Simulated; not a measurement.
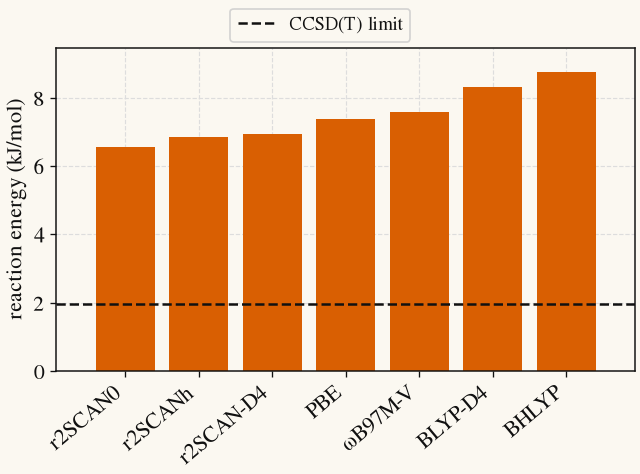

Electronic reaction energy of CH₄BClSi (ClB1C[SiH2]1) + HBr (Br) → CH₄BBrSi (BrB1C[SiH2]1) + HCl (Cl) (SMILES in brackets) at several levels (functionals in def2-TZVPP unless a basis is named), isolated molecules at PBE0-D4 triple-zeta geometries, minima by their frequencies, no zero-point or thermal terms. The line is frozen-core CCSD(T) at the basis limit (MP2 extrapolated from triple and quadruple zeta, plus CCSD(T) less MP2 in a smaller set). No dispersion term is added to r2SCAN0, r2SCANh, PBE and BHLYP.

What range do the values span, the line included?

From 2.0 kJ/mol (CCSD(T) limit) to 8.8 kJ/mol (BHLYP).

Give the values.

| level | kJ/mol | less CCSD(T) limit |
| --- | --- | --- |
| r2SCAN0 | 6.6 | 4.6 |
| r2SCANh | 6.8 | 4.9 |
| r2SCAN-D4 | 6.9 | 5.0 |
| PBE | 7.4 | 5.4 |
| ωB97M-V | 7.6 | 5.6 |
| BLYP-D4 | 8.3 | 6.3 |
| BHLYP | 8.8 | 6.8 |
| CCSD(T) limit | 2.0 | 0.0 |

Caveats: no scalar relativity up to krypton; outer-core shells are correlated without core-valence functions, which makes the correlated values less sure.
